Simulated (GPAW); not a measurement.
# Energy mapping worked by hand: 1 ML Co on Ta(110), 3 substrate layers

Can a spin model with one coupling foretell the energy of a further order of 1 ML Co on Ta(110), 3 substrate layers?

Program: GPAW 26.7.0. Level of theory: PBE; plane waves with GPAW's PAW setups, scalar-relativistic. Results are calculated unless marked as measured.

### 1. The starting structure

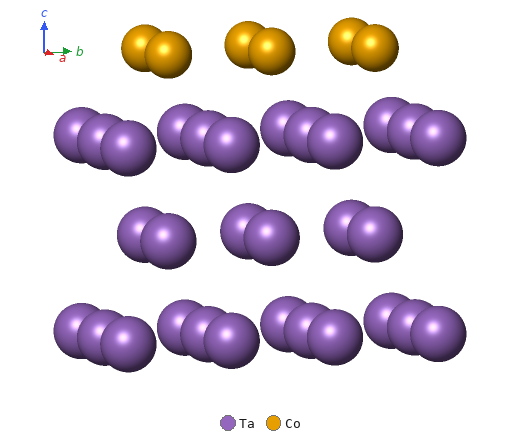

The cell as given, from the side, with the c axis up (tantalum purple, cobalt orange). 2×3×1 cells are drawn. Some periodic images of atoms are drawn too.

The cell holds 4 atoms: 3 Ta and 1 Co. Cell: a = 2.860 Å, b = 2.860 Å, c = 20.781 Å, α = 90.0°, β = 90.0°, γ = 109.5°. pseudomorphic film on the substrate's lattice, hard-sphere layer spacings, unrelaxed, 14 A of vacuum. Vacuum lies along c.

### 2. The parallel order

All energies count from this run.

Input file order1.py:

```python
import json
import numpy as np
from ase import Atoms
from ase.parallel import paropen, parprint
from gpaw import GPAW

atoms = Atoms(['Ta', 'Ta', 'Ta', 'Co'],
    cell=[[1.65128, -2.335263, 0.0],
         [1.65128, 2.335263, 0.0],
         [0.0, 0.0, 20.781436]],
    scaled_positions=[[0.0, 0.0, 0.336839],
         [0.5, 0.5, 0.449212],
         [0.0, 0.0, 0.561584],
         [0.5, 0.5, 0.663161]],
    pbc=True,
    magmoms=[0.0, 0.0, 0.0, 2.0])
atoms.calc = GPAW(mode={'name': 'pw', 'ecut': 500},
    xc='PBE',
    kpts={'size': (12, 12, 1), 'gamma': True},
    occupations={'name': 'fermi-dirac', 'width': 0.05},
    convergence={'density': 1e-05, 'energy': 1e-05},
    maxiter=250,
    symmetry={'tolerance': 1e-4},
    txt='order1.txt')
e = atoms.get_potential_energy(force_consistent=True)
res = {'free_energy': e, 'energy_sigma0': atoms.get_potential_energy(), 'fermi_energy': atoms.calc.get_fermi_level()}
res['moments'] = atoms.get_magnetic_moments().tolist()
res['total'] = atoms.get_magnetic_moment()
parprint('site moments (muB):', np.round(res['moments'], 3))
parprint(f"total moment: {res['total']:.3f} muB")
parprint(f'free energy: {e:.6f} eV')
atoms.calc.write('order1.gpw')
with paropen('results.json', 'w') as f:
    json.dump(res, f)
```

The run is started by

```bash
OMP_NUM_THREADS=1 mpirun -n 4 gpaw python order1.py > order1.log
```

Numbers of over 12 decimals in the logs are rounded to 6 here.

Log:

```text
site moments (muB): [-0.     0.004 -0.025  1.635]
total moment: 1.532 muB
free energy: -35.347853 eV

--- order1.txt ---
Input parameters:
  mode=PW(ecut=500),
  convergence={'density': 1e-05, 'energy': 1e-05},
  kpts=MonkhorstPack(size=(12, 12, 1), gamma=True),
  maxiter=250,
  occupations=Occupations(name='fermi-dirac', width=0.05),
  symmetry=Symmetry(tolerance=0.0001),
  xc=XC(name='PBE')

[...]
|         19 |         0.613 |     1.000 |         1.663 |     1.000 |
[...]
|         28 |         3.678 |     0.000 |         3.717 |     0.000 |
|         29 |         5.472 |     0.000 |         5.499 |     0.000 |
|         30 |         5.649 |     0.000 |         5.650 |     0.000 |
|        ... |               |           |               |           |
|         33 |         6.170 |     0.000 |         6.147 |     0.000 |

No gap
No difference between direct/indirect transitions

[key lines of the parts left out:]
Free energy:     -35.347853
Converged in 26 steps
dipole moment: (-23.737365, 0.000000, 0.070504)  # |e|*Ang
Fermi level: 2.311
```

It took 2.3 min on 4 MPI ranks of Arm Neoverse V1, shared host; peak memory 1.1 GiB.

Spin moment in the augmentation sphere by atom:

| atom | spin moment in the augmentation sphere (μB) |
| --- | --- |
| Ta1 | 0.00 |
| Ta2 | 0.00 |
| Ta3 | -0.02 |
| Co4 | 1.63 |

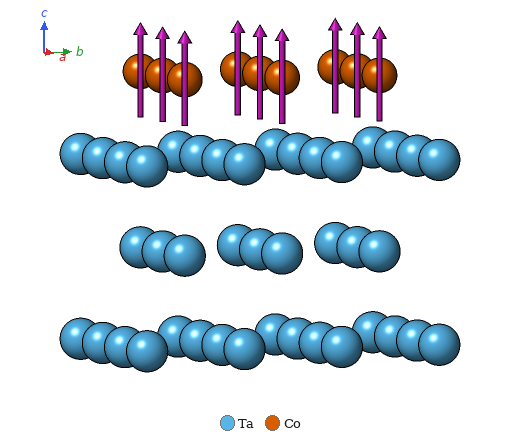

Spin moment in the augmentation sphere as arrows, the longest 1.63 μB. Up and down stand for the sign. Arrows give size and sign along the axis of quantisation, drawn up and down the page. 3×3×1 cells are drawn. Some periodic images of atoms are drawn too.

Read from the output:

| Quantity | Value |
| --- | --- |
| magnetization | 1.532 μB |
| final state | ferromagnetic |

After 26 cycles the largest moment stands at 1.63 μB.

### 3. The orders used for the fit

The other orders were run with the same settings, on meshes that hold the same points. Free energies (smearing 0.05 eV, its entropy term included) are divided by the number of Co atoms; q is in fractions of the reciprocal vectors of the first run's cell.

| order | atoms | mesh | free energy (eV) | eV per Co | largest moment (μB) |
| --- | --- | --- | --- | --- | --- |
| F + | 4 | 12×12×1 | -35.3479 | -35.3479 | 1.63 |
| AF q=(1/2,1/2,0) +- | 8 | 6×12×1 | -70.4844 | -35.2422 | 1.46 |

### 4. Counting neighbours

With E = −Σ J e_i·e_j over ordered pairs of unit vectors, turning a neighbour from parallel to opposed costs 2J a Co atom. So an order lies 2 Σ n J over the parallel one, n being the opposed neighbours in each shell.

| shell | distance (Å) | neighbours | opposed in AF q=(1/2,1/2,0) +- | opposed in AF q=(0,1/2,0) +- |
| --- | --- | --- | --- | --- |
| J1 | 2.86 | 4 | 4 | 2 |
| J2 | 3.30 | 2 | 0 | 2 |

Only J1 is kept.

### 5. Solving

```
2 × 4 × J1 = +105.64 meV    (AF q=(1/2,1/2,0) +-)
J1 = +13.20 meV
```

### 6. The test

The couplings now give the orders that were left out:

```
2 × 2 × (+13.20) = +52.80 meV    (AF q=(0,1/2,0) +-)
```

The runs themselves:

| order | atoms | mesh | free energy (eV) | eV per Co | largest moment (μB) | over the parallel order (meV) | foretold (meV) |
| --- | --- | --- | --- | --- | --- | --- | --- |
| AF q=(0,1/2,0) +- | 8 | 12×6×1 | -70.5573 | -35.2787 | 1.55 | +69.19 | +52.80 |

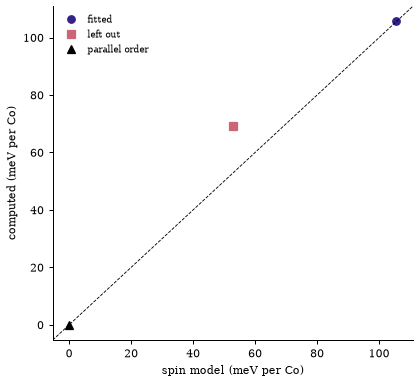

Computed energies of the orders against the model; the dashed line marks agreement.

### 7. One more shell

The miss asks for the next shell, which takes one more order into the fit and leaves none for a test.

```
2 × 4 × J1 = +105.64 meV    (AF q=(1/2,1/2,0) +-)
2 × 2 × J1 + 2 × 2 × J2 = +69.19 meV    (AF q=(0,1/2,0) +-)
J1 = +13.20 meV
J2 = +4.09 meV
```

### 8. Results

```json
{
  "J1 (Co–Co at 2.86 Å)": "13.2 meV",
  "largest miss on the orders left out": "16 meV",
  "J1 with 2 shells": "13.2 meV",
  "J2 with 2 shells": "4.09 meV"
}
```

**Reading.** The model misses the order left out by 16 meV, 16 % of the span of the orders, so it holds only roughly. With the next shell added the couplings are J1 = +13.20 and J2 = +4.09 meV, untested. The first dropped shell that the test feels is J2 at 3.30 Å. The site moments spread by 11 % over the orders, so moments are not rigid and part of the miss lies outside a spin model. In a metal couplings reach far, and the mesh was not tested. The couplings are effective ones: further shells with opposed neighbours are folded into them or show in the miss. No mean-field temperature is given: it needs a model that holds, an unfrustrated order and couplings in all three dimensions.

[Logs and program files are shortened in this print: banners, set-up blocks, solver, clock and traceback lines can be left out without a mark of their own.]

[Logs are printed without paths, hosts, clocks, repeated set-up lines and the standing remarks that a program may print on its own settings, such as how far it seeks lower states.]

[Hosts, paths, dates, database ids (printed as entryN), source tags and the programs' standing remarks are cut or masked in the printed files.]

[Where a cell is said to come from a database of computed structures, the database is the Materials Project.]
